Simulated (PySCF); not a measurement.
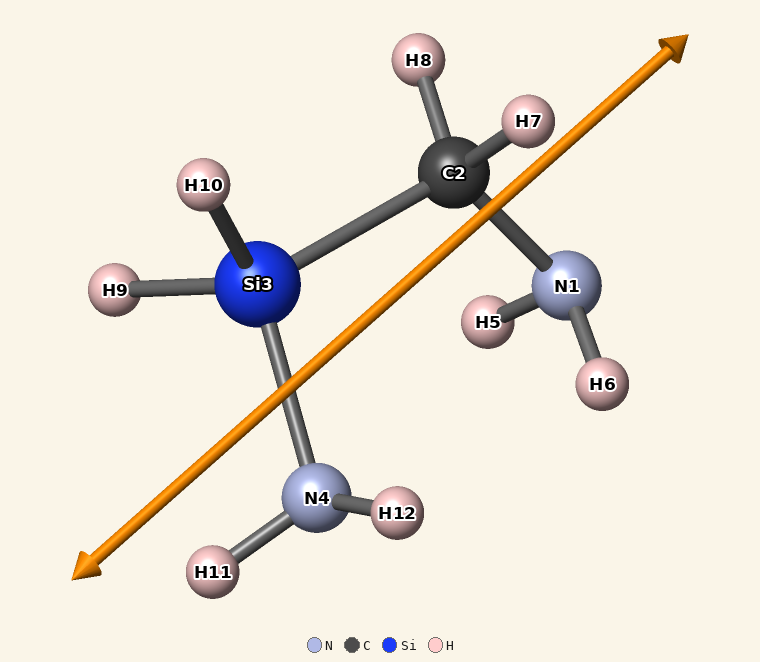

The double arrow shows the direction of the transition dipole to excited singlet state 2 (its length means nothing). Geometry: a frame of a GFN2-xTB molecular-dynamics simulation, not a minimum. Properties computed with TDDFT PBE0/def2-SVPD, vertical, gas phase, core orbitals frozen in the response (PySCF 2.14.0).

> How is the transition polarised?

Close to the long direction N1···N4.

> Give its energy, strength and character.

6.01 eV (206 nm), oscillator strength 0.022, mainly HOMO → LUMO+1 (weight 0.95); transition dipole 0.99 D.

The TDDFT PBE0/def2-SVPD run behind this (12 atoms in its input) needed 24 s of wall time on one thread of Intel Xeon at 2.5 GHz, with a peak memory of 0.62 GiB. The host was shared with other jobs.
